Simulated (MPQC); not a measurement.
# CH3O− (SMILES C[O-]): levels of theory compared

Aim: a comparison of 6 runs (HF/STO-3G, UB3P86/STO-2G, B3LYP/6-31G*, PBE/def2-SVP, PBE0/def2-SVP, MP2/6-31G*) of CH3O−. 

The calculation is run with MPQC 2.3.1.

4 further runs of the same task are left out: 1 that didn't finish, 3 set aside as unsound or not needed.

### Step 1. The molecule

CH3O− has 5 atoms, charge -1, and is taken as a singlet. As SMILES, `C[O-]`. The coordinates come from a PBE0-D4/def2-TZVPD relaxation.

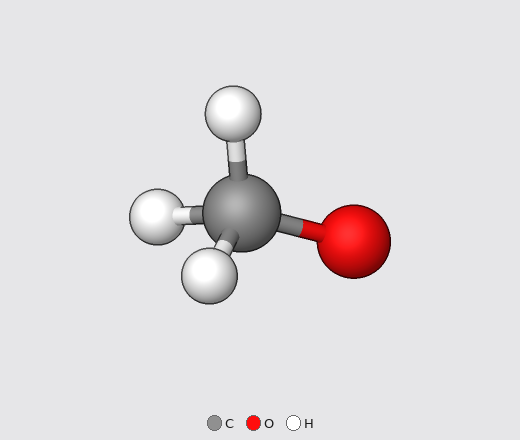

Viewed from a chosen angle; carbon grey, oxygen red, hydrogen white.

### Step 2. Energy and forces at HF/STO-3G (run 1)

File input.in:

```
% CH3O
molecule<Molecule>: (
    symmetry = c1
    unit = angstrom
    { atoms geometry } = {
        C  [ 0.023600    -0.019000    -0.005800 ]
        O  [ 1.039000    -0.838200    -0.254900 ]
        H  [ -1.013900    -0.475800    -0.098000 ]
        H  [ -0.049300     0.896000    -0.677200 ]
        H  [ 0.000600     0.437000     1.035800 ]
    }
)
basis<GaussianBasisSet>: (
    name = "STO-3G"
    molecule = $:molecule
    basisdir = "."
    puream = yes
)
mpqc: (
    checkpoint = no
    savestate = no
    restart = no
    do_energy = yes
    do_gradient = yes
    optimize = no
    mole<CLHF>: (
        molecule = $:molecule
        basis = $:basis
        total_charge = -1
        memory = 1000000000
        print_evals = yes
        print_npa = yes
        maxiter = 120
        value_accuracy = 1e-08
        guess_wavefunction<CLHF>: (
            molecule = $:molecule
            total_charge = -1
            memory = 1000000000
            value_accuracy = 1e-3
            basis<GaussianBasisSet>: (
                name = "MINI (Huzinaga)"
                molecule = $:molecule
            )
        )
    )
)
```

The basis set STO-3G is read from a file made from the Basis Set Exchange's data (not shown).

Run with:

```sh
$ mpqc input.in > input.out
```

The log of the run:

```text
MPQC: Massively Parallel Quantum Chemistry
[...]
      CLSCF::init: total charge = -1
[...]
      nbasis = 13
[...]
      iter     1 energy = -113.0487618278 delta = 5.42189e-01
[...]
  LUMO is    10   A =   0.985777
  total scf energy = -112.7044430131
[...]
Value of the MolecularEnergy: -112.7044430131
  Gradient of the MolecularEnergy:
      1    0.0075436722
      2   -0.0060069448
      3   -0.0018410316
      4   -0.0265235583
      5    0.0213883362
      6    0.0065026539
      7    0.0041062613
      8   -0.0076724243
      9   -0.0021791607
     10    0.0073533859
     11   -0.0031016590
     12   -0.0040815239
[...]
      symmetry = c1
[...]
```

Wall time 0.18 s (1 thread of AMD EPYC 7B13 (Zen 3), shared host).

### Step 3. A single-point energy at UB3P86/STO-2G (run 2)

File input.in:

```
molecule<Molecule>: (
  symmetry = c1
  unit = angstrom
  { atoms geometry } = {
    C  [ 0.023600    -0.019000    -0.005800 ]
    O  [ 1.039000    -0.838200    -0.254900 ]
    H  [ -1.013900    -0.475800    -0.098000 ]
    H  [ -0.049300     0.896000    -0.677200 ]
    H  [ 0.000600     0.437000     1.035800 ]
  }
)
basis<GaussianBasisSet>: (
  name = "STO-2G"
  molecule = $:molecule
  puream = yes
)
mpqc: (
  checkpoint = no
  savestate = no
  restart = no
  do_energy = yes
  do_gradient = no
  optimize = no
  mole<UKS>: (
    molecule = $:molecule
    basis = $:basis
    total_charge = -1
    multiplicity = 1
    memory = 1000000000
    print_evals = yes
    print_npa = yes
    maxiter = 60
    functional<StdDenFunctional>: ( name = "B3P86" )
    integrator<RadialAngularIntegrator>: ( grid = fine )
    guess_wavefunction<UHF>: (
      molecule = $:molecule
      total_charge = -1
      multiplicity = 1
      memory = 1000000000
      value_accuracy = 1e-3
      basis<GaussianBasisSet>: (
        name = "3-21G"
        molecule = $:molecule
      )
    )
  )
)
```

Run with:

```sh
$ mpqc input.in > input.out
```

The log of the run:

```text
MPQC: Massively Parallel Quantum Chemistry
[...]
      USCF::init: total charge = -1
[...]
      iter     1 energy = -111.6320052604 delta = 2.21542e-01
[...]
  Integrated electron density error = 0.000787811666
  iter     1 energy = -110.2628248539 delta = 5.53798e-01
  Integrated electron density error = 0.000846915231
  iter     2 energy = -110.2855635450 delta = 7.39988e-02
[...]
  Integrated electron density error = 0.000001416390
  iter     7 energy = -110.3023312959 delta = 3.80544e-05
  Integrated electron density error = 0.000001416367
  iter     8 energy = -110.3023312950 delta = 1.12523e-05
  Integrated electron density error = 0.000001416360
  iter     9 energy = -110.3023312959 delta = 3.50830e-06
  Integrated electron density error = 0.000001416355
  iter    10 energy = -110.3023312961 delta = 1.10642e-06
[...]
  <S^2>      = -0.000000
  total scf energy = -110.3023312961
Value of the MolecularEnergy: -110.3023312961
[...]
        symmetry = c1
[...]
        nbasis = 13
[...]
      nalpha = 9
      nbeta = 9
[...]
```

Wall time 0.87 s (1 thread of AMD EPYC 7B13 (Zen 3), shared host).

Runs 3 to 5 aren't shown in full; the table further down has their settings and results.

### Step 4. Energy and forces at MP2/6-31G(d) (spherical functions) (run 6)

File job.in:

```
% CH3O
molecule<Molecule>: (
  symmetry = c1
  unit = angstrom
  { atoms geometry } = {
    C  [ 0.023600 -0.019000 -0.005800 ]
    O  [ 1.039000 -0.838200 -0.254900 ]
    H  [ -1.013900 -0.475800 -0.098000 ]
    H  [ -0.049300 0.896000 -0.677200 ]
    H  [ 0.000600 0.437000 1.035800 ]
  }
)
basis<GaussianBasisSet>: (
  name = "6-31G*"
  molecule = $:molecule
  basisdir = "."
  puream = yes
)
mpqc: (
  checkpoint = no
  savestate = no
  restart = no
  do_energy = yes
  do_gradient = yes
  optimize = no
  mole<MBPT2>: (
    molecule = $:molecule
    basis = $:basis
    memory = 1000000000
    method = mp
    nfzc = 2
    reference<CLHF>: (
      molecule = $:molecule
      basis = $:basis
      total_charge = -1
      memory = 1000000000
      print_evals = yes
      maxiter = 120
      value_accuracy = 1e-08
      guess_wavefunction<CLHF>: (
        molecule = $:molecule
        total_charge = -1
        memory = 1000000000
        value_accuracy = 1e-3
        basis<GaussianBasisSet>: (
          name = "STO-3G"
          molecule = $:molecule
        )
      )
    )
  )
)
```

The basis set 6-31G* is read from a file made from the Basis Set Exchange's data (not shown).

Run with:

```sh
$ mpqc job.in > job.out
```

The log of the run:

```text
MPQC: Massively Parallel Quantum Chemistry
[...]
      CLSCF::init: total charge = -1
[...]
      nbasis = 13
[...]
      iter     1 energy = -112.0335829462 delta = 5.38930e-01
[...]
  LUMO is    10   A =   0.468836
  total scf energy = -114.3828284269
[...]
  MP2 correlation energy [au]:         -0.314584492151
  MP2 energy [au]:                   -114.697412919024
[...]
Value of the MolecularEnergy: -114.6974129190
  Gradient of the MolecularEnergy:
      1   -0.0110719525
      2    0.0089919232
      3    0.0027237627
      4   -0.0026157155
      5    0.0021008851
      6    0.0006382663
      7    0.0061070194
      8   -0.0019038206
      9   -0.0006906578
     10    0.0038490006
     11   -0.0051457974
     12    0.0006998337
[...]
        symmetry = c1
[...]
```

Wall time 1.4 s (1 thread of AMD EPYC 7B13 (Zen 3), shared host).

### Step 5. Overview of the runs

| run | level | task | starting guess | energy (Eh) | HOMO energy (eV) | LUMO energy (eV) | HOMO–LUMO gap (eV) | wall time |
| --- | --- | --- | --- | --- | --- | --- | --- | --- |
| 1 | HF/STO-3G | gradient | MINI (Huzinaga) | -112.704443 | 4.29 | 26.82 | 22.53 | 0.18 s |
| 2 | UB3P86/STO-2G | energy | 3-21G | -110.302331 | – | – | – | 0.87 s |
| 3 | B3LYP/6-31G* (spherical functions) | gradient | STO-3G | -115.067650 | 2.49 | 9.05 | 6.56 | 8.4 s |
| 4 | PBE/def2-SVP | gradient | STO-3G | -114.849242 | 3.49 | 6.98 | 3.49 | 19 s |
| 5 | PBE0/def2-SVP | gradient | 3-21G | -114.854063 | 1.98 | 7.78 | 5.80 | 14 s |
| 6 | MP2/6-31G* (spherical functions) | gradient | STO-3G | -114.697413 | -1.90 | 12.76 | 14.66 | 1.4 s |

### Step 6. Outcome

| quantity | value |
| --- | --- |
| run 6: total energy | -114.69741 Eh |
| run 6: HOMO energy (Hartree–Fock orbitals) | -1.90 eV |
| run 6: LUMO energy (Hartree–Fock orbitals) | 12.76 eV |
| run 6: HOMO–LUMO gap (to an unbound level, set by the basis) | 14.66 eV |
| run 6: correlation energy (2 core orbitals frozen) | -314.6 mEh |
| run 6: largest force on an atom | 0.747 eV/Å |

**Reading.** Over runs 1, 3, 4, 5 the HOMO–LUMO gap runs from 3.49 eV (PBE/def2-SVP) to 22.53 eV (HF/STO-3G). The two ends differ in method and basis. The empty levels of an anion lie above zero and hang on the basis. Totals of different functionals can't be ranked against each other. In runs 1, 3, 4, 5 the HOMO lies above zero, so the outermost electron may be held by the basis alone. In runs 1, 2 the basis is minimal, so the values are rough. All runs together took 43 s, the longest 19 s.
